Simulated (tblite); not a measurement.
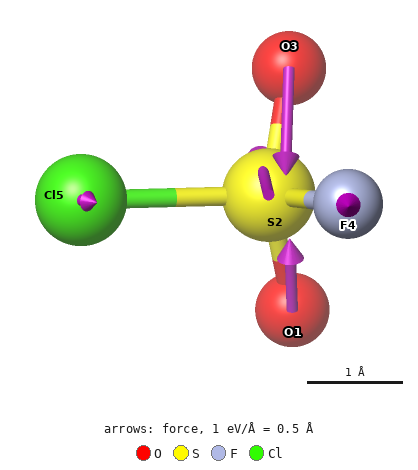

Starting geometry of SO$_{2}$ClF with the computed forces as purple arrows. A ball-and-stick model, seen face on.

Method: GFN2-xTB geometry optimisation, gas phase in tblite 0.8.0. 

Question: What follows when this structure is relaxed?

Answer: It isn't relaxed: the largest force vector, on S2, is 2.91 eV/Å. The final displacements follow the starting forces only in part (cosine between the two patterns 0.42). The energy falls by 0.183 eV in 13 geometry steps. The atom that moves furthest after the best rigid fit is F4 (0.12 Å). By element the largest moves are F 0.12 Å, Cl 0.11 Å, S 0.07 Å, O 0.06 Å. Among the contacts that change: S2–O3 1.457 → 1.410 Å, S2–F4 1.590 → 1.626 Å, O1–S2 1.441 → 1.409 Å, S2–Cl5 2.044 → 2.019 Å. Bond angles that change, for instance: F4–S2–Cl5 106.8° → 97.1°, O3–S2–Cl5 105.1° → 109.9°, O1–S2–Cl5 106.1° → 109.8°.

The GFN2-xTB geometry optimisation behind this (5 atoms in its input) took 0.05 s on one thread of Arm Neoverse V1, with a peak memory of 0.17 GiB. The host was shared with other jobs.
